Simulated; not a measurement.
# Molecular dynamics of AlH4O2 (part 1 of 4)

The run: molecular dynamics of AlH4O2, multiplicity 2. Method and program: UKS B3LYP/cc-pVDZ.

It belongs to a series of runs on one base structure; here: dynamics from the highest image of the converged band. Figures and captions count atoms from 1; the log counts them from 0 in places.

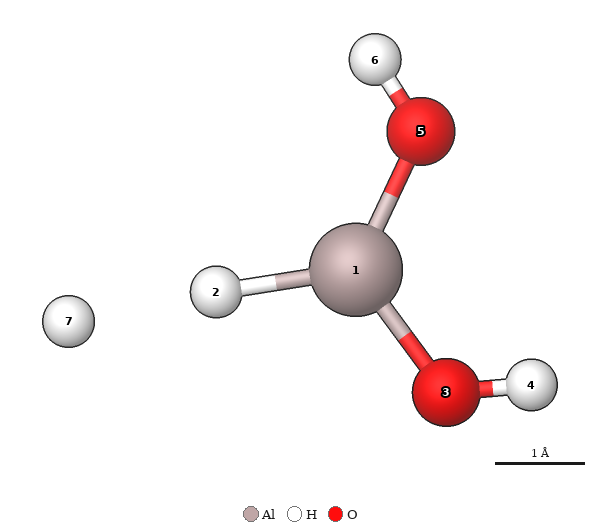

*The starting structure (ball-and-stick view, seen on its broad side; atoms are numbered from 1 in the order of the input). Sticks mark near contacts.*

## Input
```yaml
crystal:
  periodic: [false, false, false]
  atoms:
    - { symbol: Al, position_ang: [0.056377, -0.270988, 0.046967] }
    - { symbol: H, position_ang: [-0.053585, -0.042064, 1.624766] }
    - { symbol: O, position_ang: [1.637231, -0.334237, -0.637784] }
    - { symbol: H, position_ang: [1.770261, -0.469585, -1.584296] }
    - { symbol: O, position_ang: [-1.304756, -0.455954, -1.003393] }
    - { symbol: H, position_ang: [-2.213537, -0.429809, -0.681901] }
    - { symbol: H, position_ang: [-0.101792, 0.204038, 3.309237] }
magnetization:
  spin_polarized: true
  initial_magnetization: 1
basis:
  gaussian: { orbitals: cc-pVDZ }
hamiltonian:
  xc: b3lyp
md:
  timestep: 0.5
  n_steps: 200
  ensemble: nve
  temperature: 100.0
  initial_velocities: maxwell_boltzmann
  seed: 11935
```

Machine: 2 threads of Intel Xeon (Sapphire Rapids), 64 GiB of memory available, shared host.

Run as:
```bash
dft run input.yaml --threads 2 --pin off --max-ram 3072MiB --backend cpu --events-out ev --progress --plain --runs-dir out
```

## The program's output
```
Engine: dft, x86_64-unknown-linux-gnu
Functional definition: B3LYP
  parameter a0 = 0.2
  parameter ax = 0.72
  parameter ac = 0.81
  exchange = (1 - a0 - ax)*slater_x + ax*b88_x + a0*exact_x
  correlation = (1 - ac)*vwn_rpa_c + ac*lyp_c
689 factors; integrals over basis functions are off by at most 3.5e-4 eV
mean field evaluation 1: about -10746.7110 eV, gradient 5.3e1 eV
mean field evaluation 2: about -10692.8702 eV, gradient 1.1e2 eV
mean field evaluation 4: about -10756.6662 eV, gradient 2.1e0 eV
mean field evaluation 8: about -10756.7117 eV, gradient 1.3e-1 eV
mean field evaluation 16: about -10756.7118 eV, gradient 2.1e-5 eV
mean field -10756.71177539 eV, -395.3018665845 hartree, gradient 2.1e-5 eV, S^2 0.752118; 0 other end points of the search recorded, 0 dependent functions left out
the calculation of the forces begins
reference -10756.71203301 eV, -395.3018760517 hartree; 17, 16 occupied and 49, 50 virtual orbitals, 689 factors
md step     0: t =     0.00 fs  T =   100.0 K  F+E_penalty+E_count = -10756.71177539 eV  E_kin = 0.064630 eV  conserved = -10756.64714539 eV  (27 SCF iters)
these checks for a lower state are left out or cut short: starts, cluster_reference, orbital_swaps, neighbouring_geometries, increment
689 factors; integrals over basis functions are off by at most 3.4e-4 eV
mean field -10756.71015886 eV, -395.3018071782 hartree, gradient 2.0e-5 eV, S^2 0.752048; 0 other end points of the search recorded, 0 dependent functions left out
the calculation of the forces begins
reference -10756.71041673 eV, -395.3018166546 hartree; 17, 16 occupied and 49, 50 virtual orbitals, 689 factors
md step     1: t =     0.50 fs  T =    97.6 K  F+E_penalty+E_count = -10756.71015886 eV  E_kin = 0.063058 eV  conserved = -10756.64710046 eV  (25 SCF iters)
[... from here on the SCF iterations and repeated set-up lines of each step are left out, up to the last step ...]
md step     2: t =     1.00 fs  T =    91.2 K  F+E_penalty+E_count = -10756.70591603 eV  E_kin = 0.058922 eV  conserved = -10756.64699399 eV  (25 SCF iters)
md step     3: t =     1.50 fs  T =    83.3 K  F+E_penalty+E_count = -10756.70070039 eV  E_kin = 0.053823 eV  conserved = -10756.64687696 eV  (25 SCF iters)
md step     4: t =     2.00 fs  T =    76.7 K  F+E_penalty+E_count = -10756.69634419 eV  E_kin = 0.049546 eV  conserved = -10756.64679825 eV  (25 SCF iters)
md step     5: t =     2.50 fs  T =    73.2 K  F+E_penalty+E_count = -10756.69408675 eV  E_kin = 0.047300 eV  conserved = -10756.64678682 eV  (24 SCF iters)
md step     6: t =     3.00 fs  T =    73.1 K  F+E_penalty+E_count = -10756.69411249 eV  E_kin = 0.047269 eV  conserved = -10756.64684331 eV  (24 SCF iters)
md step     7: t =     3.50 fs  T =    75.2 K  F+E_penalty+E_count = -10756.69554200 eV  E_kin = 0.048602 eV  conserved = -10756.64693994 eV  (24 SCF iters)
md step     8: t =     4.00 fs  T =    77.1 K  F+E_penalty+E_count = -10756.69687584 eV  E_kin = 0.049847 eV  conserved = -10756.64702917 eV  (24 SCF iters)
md step     9: t =     4.50 fs  T =    76.9 K  F+E_penalty+E_count = -10756.69674445 eV  E_kin = 0.049682 eV  conserved = -10756.64706199 eV  (24 SCF iters)
md step    10: t =     5.00 fs  T =    73.7 K  F+E_penalty+E_count = -10756.69466547 eV  E_kin = 0.047652 eV  conserved = -10756.64701321 eV  (24 SCF iters)
md step    11: t =     5.50 fs  T =    68.9 K  F+E_penalty+E_count = -10756.69141509 eV  E_kin = 0.044513 eV  conserved = -10756.64690206 eV  (25 SCF iters)
md step    12: t =     6.00 fs  T =    64.9 K  F+E_penalty+E_count = -10756.68871176 eV  E_kin = 0.041922 eV  conserved = -10756.64679025 eV  (24 SCF iters)
md step    13: t =     6.50 fs  T =    64.2 K  F+E_penalty+E_count = -10756.68826566 eV  E_kin = 0.041518 eV  conserved = -10756.64674814 eV  (24 SCF iters)
md step    14: t =     7.00 fs  T =    67.9 K  F+E_penalty+E_count = -10756.69071213 eV  E_kin = 0.043905 eV  conserved = -10756.64680759 eV  (24 SCF iters)
md step    15: t =     7.50 fs  T =    74.6 K  F+E_penalty+E_count = -10756.69513149 eV  E_kin = 0.048193 eV  conserved = -10756.64693844 eV  (25 SCF iters)
md step    16: t =     8.00 fs  T =    81.1 K  F+E_penalty+E_count = -10756.69950373 eV  E_kin = 0.052435 eV  conserved = -10756.64706901 eV  (25 SCF iters)
md step    17: t =     8.50 fs  T =    84.6 K  F+E_penalty+E_count = -10756.70179544 eV  E_kin = 0.054662 eV  conserved = -10756.64713302 eV  (25 SCF iters)
md step    18: t =     9.00 fs  T =    83.4 K  F+E_penalty+E_count = -10756.70098063 eV  E_kin = 0.053875 eV  conserved = -10756.64710584 eV  (25 SCF iters)
md step    19: t =     9.50 fs  T =    78.0 K  F+E_penalty+E_count = -10756.69744026 eV  E_kin = 0.050431 eV  conserved = -10756.64700950 eV  (25 SCF iters)
md step    20: t =    10.00 fs  T =    70.8 K  F+E_penalty+E_count = -10756.69264186 eV  E_kin = 0.045748 eV  conserved = -10756.64689358 eV  (25 SCF iters)
md step    21: t =    10.50 fs  T =    64.3 K  F+E_penalty+E_count = -10756.68837756 eV  E_kin = 0.041568 eV  conserved = -10756.64680914 eV  (28 SCF iters)
md step    22: t =    11.00 fs  T =    60.6 K  F+E_penalty+E_count = -10756.68595951 eV  E_kin = 0.039170 eV  conserved = -10756.64678956 eV  (25 SCF iters)
md step    23: t =    11.50 fs  T =    60.1 K  F+E_penalty+E_count = -10756.68568962 eV  E_kin = 0.038849 eV  conserved = -10756.64684019 eV  (24 SCF iters)
md step    24: t =    12.00 fs  T =    61.6 K  F+E_penalty+E_count = -10756.68677569 eV  E_kin = 0.039839 eV  conserved = -10756.64693678 eV  (25 SCF iters)
md step    25: t =    12.50 fs  T =    62.9 K  F+E_penalty+E_count = -10756.68771742 eV  E_kin = 0.040684 eV  conserved = -10756.64703297 eV  (26 SCF iters)
md step    26: t =    13.00 fs  T =    61.8 K  F+E_penalty+E_count = -10756.68703872 eV  E_kin = 0.039961 eV  conserved = -10756.64707736 eV  (26 SCF iters)
md step    27: t =    13.50 fs  T =    57.3 K  F+E_penalty+E_count = -10756.68408742 eV  E_kin = 0.037050 eV  conserved = -10756.64703783 eV  (26 SCF iters)
md step    28: t =    14.00 fs  T =    50.4 K  F+E_penalty+E_count = -10756.67951260 eV  E_kin = 0.032587 eV  conserved = -10756.64692514 eV  (25 SCF iters)
md step    29: t =    14.50 fs  T =    43.8 K  F+E_penalty+E_count = -10756.67507558 eV  E_kin = 0.028280 eV  conserved = -10756.64679605 eV  (25 SCF iters)
md step    30: t =    15.00 fs  T =    40.3 K  F+E_penalty+E_count = -10756.67276807 eV  E_kin = 0.026043 eV  conserved = -10756.64672470 eV  (24 SCF iters)
md step    31: t =    15.50 fs  T =    41.7 K  F+E_penalty+E_count = -10756.67368427 eV  E_kin = 0.026929 eV  conserved = -10756.64675486 eV  (24 SCF iters)
md step    32: t =    16.00 fs  T =    47.2 K  F+E_penalty+E_count = -10756.67736033 eV  E_kin = 0.030491 eV  conserved = -10756.64686913 eV  (24 SCF iters)
md step    33: t =    16.50 fs  T =    54.2 K  F+E_penalty+E_count = -10756.68203597 eV  E_kin = 0.035034 eV  conserved = -10756.64700151 eV  (24 SCF iters)
md step    34: t =    17.00 fs  T =    59.7 K  F+E_penalty+E_count = -10756.68565377 eV  E_kin = 0.038572 eV  conserved = -10756.64708209 eV  (24 SCF iters)
md step    35: t =    17.50 fs  T =    61.7 K  F+E_penalty+E_count = -10756.68693353 eV  E_kin = 0.039856 eV  conserved = -10756.64707734 eV  (25 SCF iters)
md step    36: t =    18.00 fs  T =    60.2 K  F+E_penalty+E_count = -10756.68590786 eV  E_kin = 0.038907 eV  conserved = -10756.64700116 eV  (25 SCF iters)
md step    37: t =    18.50 fs  T =    57.0 K  F+E_penalty+E_count = -10756.68373158 eV  E_kin = 0.036833 eV  conserved = -10756.64689839 eV  (25 SCF iters)
md step    38: t =    19.00 fs  T =    54.4 K  F+E_penalty+E_count = -10756.68199203 eV  E_kin = 0.035172 eV  conserved = -10756.64682015 eV  (25 SCF iters)
md step    39: t =    19.50 fs  T =    54.3 K  F+E_penalty+E_count = -10756.68190823 eV  E_kin = 0.035106 eV  conserved = -10756.64680257 eV  (25 SCF iters)
md step    40: t =    20.00 fs  T =    57.1 K  F+E_penalty+E_count = -10756.68375808 eV  E_kin = 0.036903 eV  conserved = -10756.64685468 eV  (24 SCF iters)
md step    41: t =    20.50 fs  T =    61.5 K  F+E_penalty+E_count = -10756.68673203 eV  E_kin = 0.039776 eV  conserved = -10756.64695628 eV  (25 SCF iters)
md step    42: t =    21.00 fs  T =    65.3 K  F+E_penalty+E_count = -10756.68925898 eV  E_kin = 0.042196 eV  conserved = -10756.64706278 eV  (26 SCF iters)
md step    43: t =    21.50 fs  T =    65.9 K  F+E_penalty+E_count = -10756.68970959 eV  E_kin = 0.042588 eV  conserved = -10756.64712111 eV  (25 SCF iters)
md step    44: t =    22.00 fs  T =    62.1 K  F+E_penalty+E_count = -10756.68722139 eV  E_kin = 0.040128 eV  conserved = -10756.64709374 eV  (28 SCF iters)
md step    45: t =    22.50 fs  T =    54.6 K  F+E_penalty+E_count = -10756.68226390 eV  E_kin = 0.035280 eV  conserved = -10756.64698344 eV  (25 SCF iters)
md step    46: t =    23.00 fs  T =    46.0 K  F+E_penalty+E_count = -10756.67657282 eV  E_kin = 0.029732 eV  conserved = -10756.64684113 eV  (25 SCF iters)
md step    47: t =    23.50 fs  T =    39.6 K  F+E_penalty+E_count = -10756.67235343 eV  E_kin = 0.025611 eV  conserved = -10756.64674278 eV  (24 SCF iters)
md step    48: t =    24.00 fs  T =    37.7 K  F+E_penalty+E_count = -10756.67112197 eV  E_kin = 0.024380 eV  conserved = -10756.64674238 eV  (23 SCF iters)
md step    49: t =    24.50 fs  T =    40.3 K  F+E_penalty+E_count = -10756.67288989 eV  E_kin = 0.026055 eV  conserved = -10756.64683524 eV  (24 SCF iters)
md step    50: t =    25.00 fs  T =    45.3 K  F+E_penalty+E_count = -10756.67623383 eV  E_kin = 0.029272 eV  conserved = -10756.64696225 eV  (24 SCF iters)
md step    51: t =    25.50 fs  T =    49.7 K  F+E_penalty+E_count = -10756.67918791 eV  E_kin = 0.032137 eV  conserved = -10756.64705126 eV  (25 SCF iters)
md step    52: t =    26.00 fs  T =    51.5 K  F+E_penalty+E_count = -10756.68034860 eV  E_kin = 0.033288 eV  conserved = -10756.64706047 eV  (25 SCF iters)
md step    53: t =    26.50 fs  T =    50.3 K  F+E_penalty+E_count = -10756.67953345 eV  E_kin = 0.032538 eV  conserved = -10756.64699519 eV  (25 SCF iters)
md step    54: t =    27.00 fs  T =    47.7 K  F+E_penalty+E_count = -10756.67772108 eV  E_kin = 0.030825 eV  conserved = -10756.64689593 eV  (25 SCF iters)
md step    55: t =    27.50 fs  T =    45.8 K  F+E_penalty+E_count = -10756.67643561 eV  E_kin = 0.029622 eV  conserved = -10756.64681351 eV  (25 SCF iters)
md step    56: t =    28.00 fs  T =    46.7 K  F+E_penalty+E_count = -10756.67695183 eV  E_kin = 0.030165 eV  conserved = -10756.64678704 eV  (25 SCF iters)
md step    57: t =    28.50 fs  T =    50.8 K  F+E_penalty+E_count = -10756.67967478 eV  E_kin = 0.032844 eV  conserved = -10756.64683055 eV  (25 SCF iters)
md step    58: t =    29.00 fs  T =    57.2 K  F+E_penalty+E_count = -10756.68391547 eV  E_kin = 0.036987 eV  conserved = -10756.64692873 eV  (25 SCF iters)
md step    59: t =    29.50 fs  T =    63.6 K  F+E_penalty+E_count = -10756.68813549 eV  E_kin = 0.041094 eV  conserved = -10756.64704104 eV  (25 SCF iters)
md step    60: t =    30.00 fs  T =    67.3 K  F+E_penalty+E_count = -10756.69058993 eV  E_kin = 0.043475 eV  conserved = -10756.64711516 eV  (25 SCF iters)
md step    61: t =    30.50 fs  T =    66.6 K  F+E_penalty+E_count = -10756.69014606 eV  E_kin = 0.043037 eV  conserved = -10756.64710927 eV  (25 SCF iters)
md step    62: t =    31.00 fs  T =    61.7 K  F+E_penalty+E_count = -10756.68691960 eV  E_kin = 0.039902 eV  conserved = -10756.64701735 eV  (25 SCF iters)
md step    63: t =    31.50 fs  T =    54.9 K  F+E_penalty+E_count = -10756.68234644 eV  E_kin = 0.035465 eV  conserved = -10756.64688117 eV  (25 SCF iters)
md step    64: t =    32.00 fs  T =    49.1 K  F+E_penalty+E_count = -10756.67852462 eV  E_kin = 0.031751 eV  conserved = -10756.64677351 eV  (25 SCF iters)
md step    65: t =    32.50 fs  T =    47.0 K  F+E_penalty+E_count = -10756.67710085 eV  E_kin = 0.030346 eV  conserved = -10756.64675497 eV  (25 SCF iters)
md step    66: t =    33.00 fs  T =    48.8 K  F+E_penalty+E_count = -10756.67835859 eV  E_kin = 0.031526 eV  conserved = -10756.64683210 eV  (25 SCF iters)
md step    67: t =    33.50 fs  T =    52.9 K  F+E_penalty+E_count = -10756.68111573 eV  E_kin = 0.034162 eV  conserved = -10756.64695406 eV  (28 SCF iters)
md step    68: t =    34.00 fs  T =    56.4 K  F+E_penalty+E_count = -10756.68349258 eV  E_kin = 0.036445 eV  conserved = -10756.64704774 eV  (25 SCF iters)
md step    69: t =    34.50 fs  T =    57.2 K  F+E_penalty+E_count = -10756.68402416 eV  E_kin = 0.036960 eV  conserved = -10756.64706392 eV  (25 SCF iters)
md step    70: t =    35.00 fs  T =    54.8 K  F+E_penalty+E_count = -10756.68242955 eV  E_kin = 0.035430 eV  conserved = -10756.64699972 eV  (25 SCF iters)
md step    71: t =    35.50 fs  T =    50.7 K  F+E_penalty+E_count = -10756.67967760 eV  E_kin = 0.032786 eV  conserved = -10756.64689143 eV  (25 SCF iters)
md step    72: t =    36.00 fs  T =    47.4 K  F+E_penalty+E_count = -10756.67743868 eV  E_kin = 0.030648 eV  conserved = -10756.64679088 eV  (25 SCF iters)
md step    73: t =    36.50 fs  T =    47.2 K  F+E_penalty+E_count = -10756.67727761 eV  E_kin = 0.030536 eV  conserved = -10756.64674189 eV  (25 SCF iters)
md step    74: t =    37.00 fs  T =    51.4 K  F+E_penalty+E_count = -10756.67995988 eV  E_kin = 0.033195 eV  conserved = -10756.64676502 eV  (24 SCF iters)
md step    75: t =    37.50 fs  T =    59.2 K  F+E_penalty+E_count = -10756.68512272 eV  E_kin = 0.038271 eV  conserved = -10756.64685162 eV  (26 SCF iters)
md step    76: t =    38.00 fs  T =    68.8 K  F+E_penalty+E_count = -10756.69141311 eV  E_kin = 0.044447 eV  conserved = -10756.64696616 eV  (25 SCF iters)
md step    77: t =    38.50 fs  T =    77.4 K  F+E_penalty+E_count = -10756.69705223 eV  E_kin = 0.049995 eV  conserved = -10756.64705743 eV  (26 SCF iters)
md step    78: t =    39.00 fs  T =    82.9 K  F+E_penalty+E_count = -10756.70063892 eV  E_kin = 0.053560 eV  conserved = -10756.64707899 eV  (26 SCF iters)
md step    79: t =    39.50 fs  T =    84.9 K  F+E_penalty+E_count = -10756.70186362 eV  E_kin = 0.054849 eV  conserved = -10756.64701414 eV  (26 SCF iters)
md step    80: t =    40.00 fs  T =    84.9 K  F+E_penalty+E_count = -10756.70174724 eV  E_kin = 0.054855 eV  conserved = -10756.64689244 eV  (25 SCF iters)
md step    81: t =    40.50 fs  T =    85.7 K  F+E_penalty+E_count = -10756.70216962 eV  E_kin = 0.055389 eV  conserved = -10756.64678041 eV  (25 SCF iters)
md step    82: t =    41.00 fs  T =    89.9 K  F+E_penalty+E_count = -10756.70484717 eV  E_kin = 0.058103 eV  conserved = -10756.64674391 eV  (25 SCF iters)
md step    83: t =    41.50 fs  T =    98.3 K  F+E_penalty+E_count = -10756.71034037 eV  E_kin = 0.063537 eV  conserved = -10756.64680307 eV  (25 SCF iters)
md step    84: t =    42.00 fs  T =   109.6 K  F+E_penalty+E_count = -10756.71775011 eV  E_kin = 0.070832 eV  conserved = -10756.64691802 eV  (25 SCF iters)
md step    85: t =    42.50 fs  T =   121.2 K  F+E_penalty+E_count = -10756.72531855 eV  E_kin = 0.078302 eV  conserved = -10756.64701637 eV  (25 SCF iters)
md step    86: t =    43.00 fs  T =   130.7 K  F+E_penalty+E_count = -10756.73152854 eV  E_kin = 0.084489 eV  conserved = -10756.64703945 eV  (25 SCF iters)
md step    87: t =    43.50 fs  T =   137.8 K  F+E_penalty+E_count = -10756.73601084 eV  E_kin = 0.089039 eV  conserved = -10756.64697212 eV  (31 SCF iters)
md step    88: t =    44.00 fs  T =   143.8 K  F+E_penalty+E_count = -10756.73979692 eV  E_kin = 0.092955 eV  conserved = -10756.64684177 eV  (25 SCF iters)
md step    89: t =    44.50 fs  T =   152.0 K  F+E_penalty+E_count = -10756.74491144 eV  E_kin = 0.098215 eV  conserved = -10756.64669674 eV  (25 SCF iters)
md step    90: t =    45.00 fs  T =   165.6 K  F+E_penalty+E_count = -10756.75362339 eV  E_kin = 0.107042 eV  conserved = -10756.64658155 eV  (28 SCF iters)
md step    91: t =    45.50 fs  T =   187.6 K  F+E_penalty+E_count = -10756.76774293 eV  E_kin = 0.121223 eV  conserved = -10756.64651980 eV  (25 SCF iters)
md step    92: t =    46.00 fs  T =   219.3 K  F+E_penalty+E_count = -10756.78824599 eV  E_kin = 0.141739 eV  conserved = -10756.64650677 eV  (30 SCF iters)
md step    93: t =    46.50 fs  T =   261.2 K  F+E_penalty+E_count = -10756.81535055 eV  E_kin = 0.168837 eV  conserved = -10756.64651347 eV  (29 SCF iters)
md step    94: t =    47.00 fs  T =   313.3 K  F+E_penalty+E_count = -10756.84899221 eV  E_kin = 0.202489 eV  conserved = -10756.64650318 eV  (29 SCF iters)
md step    95: t =    47.50 fs  T =   375.9 K  F+E_penalty+E_count = -10756.88943692 eV  E_kin = 0.242968 eV  conserved = -10756.64646856 eV  (30 SCF iters)
md step    96: t =    48.00 fs  T =   450.2 K  F+E_penalty+E_count = -10756.93747149 eV  E_kin = 0.290976 eV  conserved = -10756.64649500 eV  (29 SCF iters)
md step    97: t =    48.50 fs  T =   536.0 K  F+E_penalty+E_count = -10756.99324839 eV  E_kin = 0.346400 eV  conserved = -10756.64684803 eV  (30 SCF iters)
md step    98: t =    49.00 fs  T =   626.0 K  F+E_penalty+E_count = -10757.05261933 eV  E_kin = 0.404593 eV  conserved = -10756.64802590 eV  (50 SCF iters)
md step    99: t =    49.50 fs  T =   696.2 K  F+E_penalty+E_count = -10757.10054605 eV  E_kin = 0.449974 eV  conserved = -10756.65057219 eV  (49 SCF iters)
md step   100: t =    50.00 fs  T =   697.8 K  F+E_penalty+E_count = -10757.10515164 eV  E_kin = 0.450993 eV  conserved = -10756.65415872 eV  (30 SCF iters)
md step   101: t =    50.50 fs  T =   573.9 K  F+E_penalty+E_count = -10757.02665100 eV  E_kin = 0.370943 eV  conserved = -10756.65570784 eV  (30 SCF iters)
md step   102: t =    51.00 fs  T =   333.0 K  F+E_penalty+E_count = -10756.86508879 eV  E_kin = 0.215240 eV  conserved = -10756.64984867 eV  (29 SCF iters)
md step   103: t =    51.50 fs  T =   132.7 K  F+E_penalty+E_count = -10756.72549168 eV  E_kin = 0.085792 eV  conserved = -10756.63969973 eV  (30 SCF iters)
md step   104: t =    52.00 fs  T =   174.4 K  F+E_penalty+E_count = -10756.75352914 eV  E_kin = 0.112682 eV  conserved = -10756.64084672 eV  (31 SCF iters)
```

Cost: the B3LYP/cc-pVDZ dynamics run behind this (7 atoms in its input) took 5.3 min (wall time) on 2 threads of Intel Xeon Platinum 8488C (Sapphire Rapids). The machine was shared, and the program was a development build.
